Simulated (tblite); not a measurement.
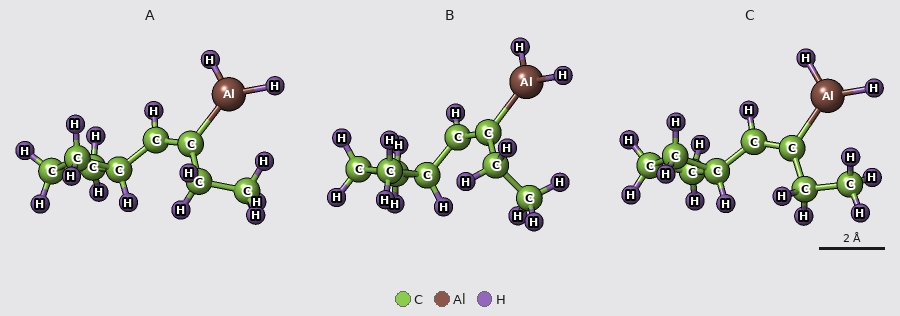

3 geometries from one relaxation of C8H15Al, in shuffled order. Style: ball-and-stick. Shown at a tilt.

Method: tblite, GFN2-xTB geometry optimisation, gas phase. 

### Order the frames from highest to lowest energy.

B, A, C. They are steps 0, 133, 196, at +9.10 kcal/mol, +1.14 kcal/mol relative to the last. The atom that moves furthest after the best rigid fit is an H atom (2.19 Å). By element the largest moves are H 2.19 Å, C 0.94 Å, Al 0.48 Å. Among the contacts that change: Al–H 1.601 → 1.553 Å, C–C 1.522 → 1.488 Å, C–H 1.125 → 1.094 Å, C–C 1.522 → 1.548 Å. Bond angles that change, for instance: Al–C–C 118.2° → 108.9°, C–Al–H 119.5° → 128.1°, C–C–Al 118.9° → 126.9°. Among other motions, torsion angles change about C–C by about 90°, C–C by about 40°. Over 196 geometry steps the energy falls by 9.10 kcal/mol.

Cost: the GFN2-xTB geometry optimisation behind this (24 atoms in its input) took 3.4 s on one thread of Arm Neoverse N1, with a peak memory of 0.18 GiB. The host was shared with other jobs.
